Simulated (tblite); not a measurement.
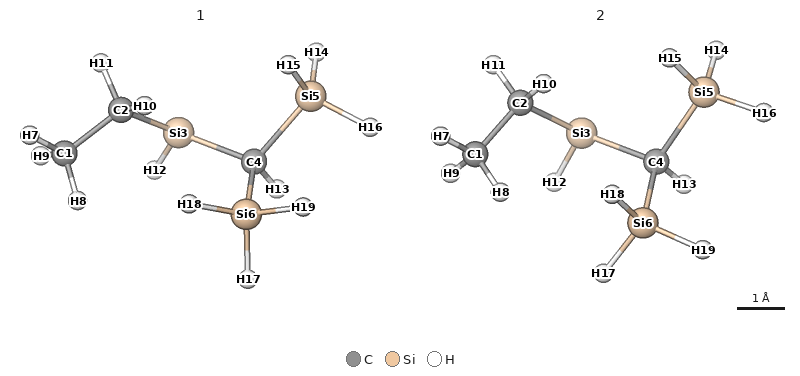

Two geometries of C$_{3}$H$_{13}$Si$_{3}$ (multiplicity 2), drawn at one scale. One is the start of a relaxation, the other its converged end. A ball-and-stick model, seen at a tilt.

Theory: GFN2-xTB geometry optimisation, gas phase in tblite 0.8.0. 

Q: Which geometry has the lower energy?

A: Structure 2 is the relaxed one. The energy falls by 41.3 kJ/mol in 135 geometry steps. The largest move after the best rigid fit is that of H19, 1.06 Å. By element the largest moves are H 1.06 Å, C 0.29 Å, Si 0.26 Å. Some distances before and after: C2–Si3 1.826 → 1.908 Å, C4–Si6 1.845 → 1.905 Å, Si3–C4 1.858 → 1.908 Å, C2–H11 1.129 → 1.091 Å. Bond angles that change, for instance: C4–Si5–H16 105.4° → 111.1°, C2–Si3–H12 115.5° → 109.8°, C1–C2–H11 104.2° → 108.7°. Among other motions, groups turn about C4–Si6 by about 40°. Cost: 0.96 s on 1 thread of Arm Neoverse V2, on a shared host.
